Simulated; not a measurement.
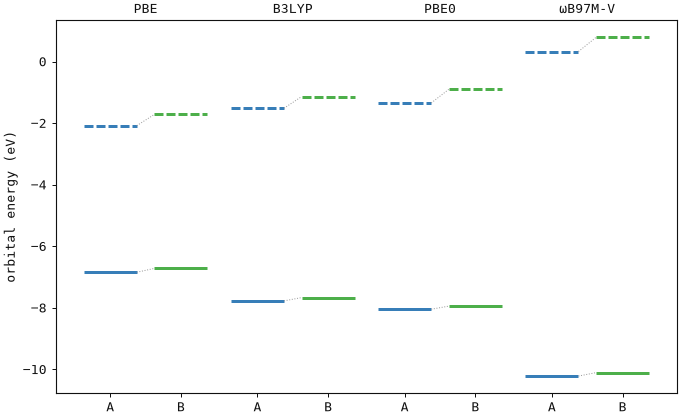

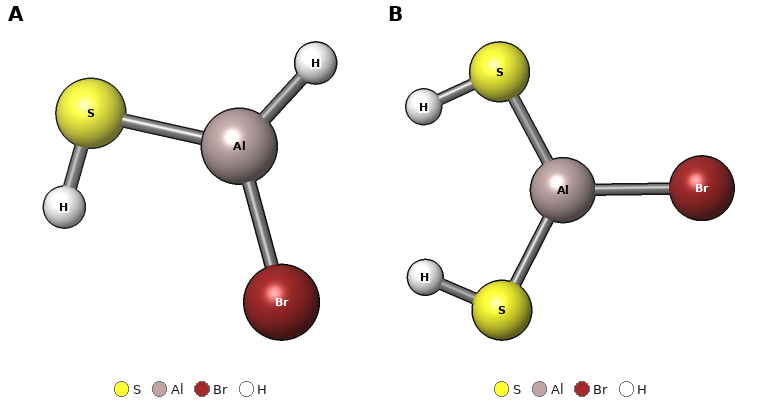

One change: A, AlH₂SBr (SMILES [SH][AlH][Br]), becomes B, AlH₂S₂Br (SMILES [SH][Al]([SH])[Br]). H on Al is replaced by SH. HOMO (solid) and LUMO (dashed) computed in def2-TZVPP at PBE0-D4/def2-TZVP geometries, both minima by their frequencies, gas phase. Empty levels above zero depend strongly on the basis.

What does the change do to HOMO and LUMO?

PBE: the HOMO rises by 0.13 eV, the LUMO rises by 0.37 eV, and the separation goes from 4.76 to 5.00 eV. B3LYP: the HOMO rises by 0.11 eV, the LUMO rises by 0.38 eV, and the separation goes from 6.26 to 6.53 eV. PBE0: the HOMO rises by 0.10 eV, the LUMO rises by 0.45 eV, and the separation goes from 6.70 to 7.05 eV. ωB97M-V: the HOMO rises by 0.11 eV, the LUMO rises by 0.46 eV, and the separation goes from 10.54 to 10.89 eV.

Do the functionals agree on the effect?

They agree on the direction for both levels; the HOMO shift lies between 0.10 and 0.13 eV and the LUMO shift between 0.37 and 0.46 eV, while the separations themselves differ by up to 5.9 eV between functionals.
